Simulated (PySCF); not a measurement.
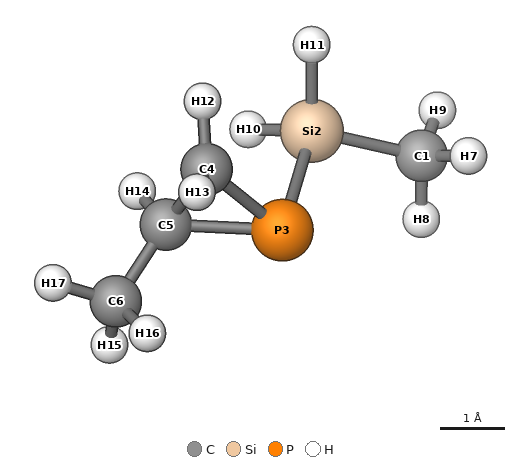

C$_{4}$H$_{11}$PSi, before the relaxation. The picture is a ball-and-stick view, seen from a free direction.

The start comes from GFN2-xTB. Its atoms were then displaced at random by about 0.01 Å.

The calculation used PBE0-D3(BJ)/def2-SVP geometry optimisation, gas phase in PySCF.

```xyz
17

C     3.1943   -0.1364   -0.5542
Si    1.6488    0.0703    0.5563
P    -0.1383   -0.6259   -0.6442
C    -1.2281   -1.0497    0.7523
C    -1.4560    0.3290    0.2259
C    -2.7182    0.6677   -0.5254
H     3.3214   -1.1452   -0.8653
H     3.0925    0.4946   -1.4634
H     4.0709    0.2118   -0.0214
H     1.5070    1.4747    0.9965
H     1.8156   -0.7252    1.7944
H    -0.8337   -1.1854    1.7496
H    -2.0601   -1.7634    0.5036
H    -1.1297    1.1432    0.8883
H    -2.5870    1.5565   -1.1135
H    -2.9783   -0.1381   -1.1870
H    -3.5376    0.8336    0.1698
```

**Where does the relaxation end?**

H10 moves most after the best rigid fit: 0.076 Å. By element the largest moves are H 0.076 Å, C 0.052 Å, Si 0.047 Å, P 0.025 Å. Some distances before and after: P3–C4 1.821 → 1.875 Å, P3–C5 1.845 → 1.883 Å, C1–H7 1.063 → 1.100 Å, C1–Si2 1.914 → 1.880 Å. Among the angles between lasting bonds that change: C5–C4–H13 113.3° → 117.3°, P3–C4–H12 121.2° → 118.4°, H7–C1–H9 110.6° → 108.2°. Over 4 geometry steps the energy falls by 15.0 kJ/mol.

The structure at the end:

```xyz
17

C     3.2143   -0.1102   -0.5420
Si    1.6698    0.0685    0.5145
P    -0.1415   -0.6371   -0.6661
C    -1.2783   -1.0544    0.7656
C    -1.4787    0.3239    0.2467
C    -2.7313    0.6738   -0.5125
H     3.3433   -1.1527   -0.8700
H     3.1483    0.5241   -1.4393
H     4.1110    0.1859    0.0240
H     1.4896    1.4996    0.9267
H     1.8088   -0.7413    1.7697
H    -0.8379   -1.1873    1.7590
H    -2.0432   -1.8004    0.5204
H    -1.1056    1.1271    0.8944
H    -2.5874    1.5733   -1.1290
H    -3.0314   -0.1469   -1.1824
H    -3.5662    0.8658    0.1827
```

The end point in the same view:

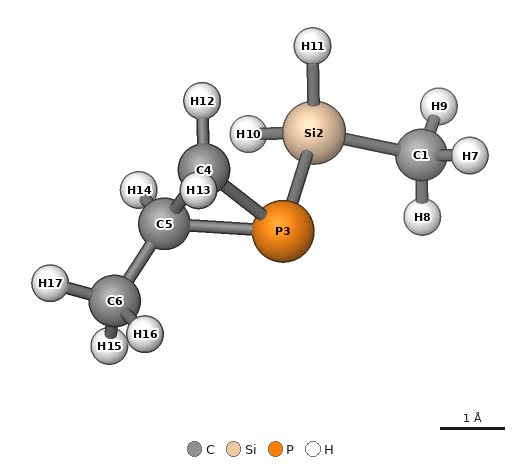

The PBE0-D3(BJ)/def2-SVP geometry optimisation behind this (17 atoms in its input) needed 30 s (wall time) on one thread of Intel Xeon 6975P-C, with a peak memory of 0.58 GiB. The host was shared with other jobs, which can slow a run.
